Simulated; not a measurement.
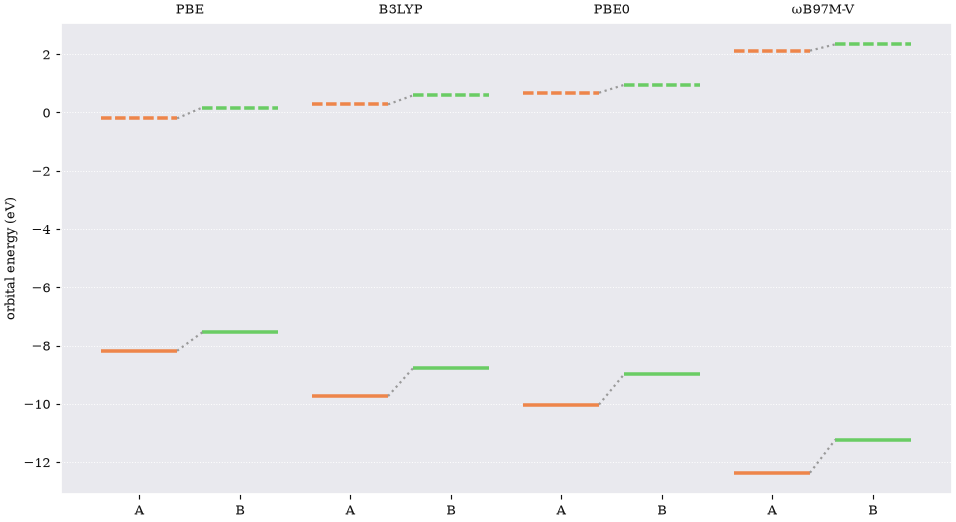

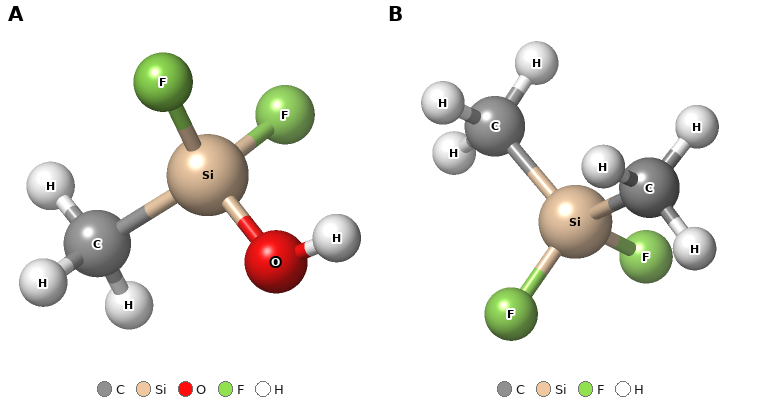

One change: A, CH₄F₂OSi (SMILES C[Si](O)(F)F), becomes B, C₂H₆F₂Si (SMILES C[Si](C)(F)F). OH on Si is replaced by CH₃. HOMO (solid) and LUMO (dashed) computed in def2-TZVPP at PBE0-D4/def2-TZVP geometries, both minima by their frequencies, gas phase. Empty levels above zero depend strongly on the basis.

What does the change do to HOMO and LUMO?

PBE: the HOMO rises by 0.64 eV, the LUMO rises by 0.37 eV, and the separation goes from 7.98 to 7.71 eV. B3LYP: the HOMO rises by 0.97 eV, the LUMO rises by 0.31 eV, and the separation goes from 10.01 to 9.36 eV. PBE0: the HOMO rises by 1.05 eV, the LUMO rises by 0.27 eV, and the separation goes from 10.70 to 9.93 eV. ωB97M-V: the HOMO rises by 1.14 eV, the LUMO rises by 0.22 eV, and the separation goes from 14.49 to 13.57 eV.

Do the functionals agree on the effect?

They agree on the direction for both levels; the HOMO shift lies between 0.64 and 1.14 eV and the LUMO shift between 0.22 and 0.37 eV, while the separations themselves differ by up to 6.5 eV between functionals.
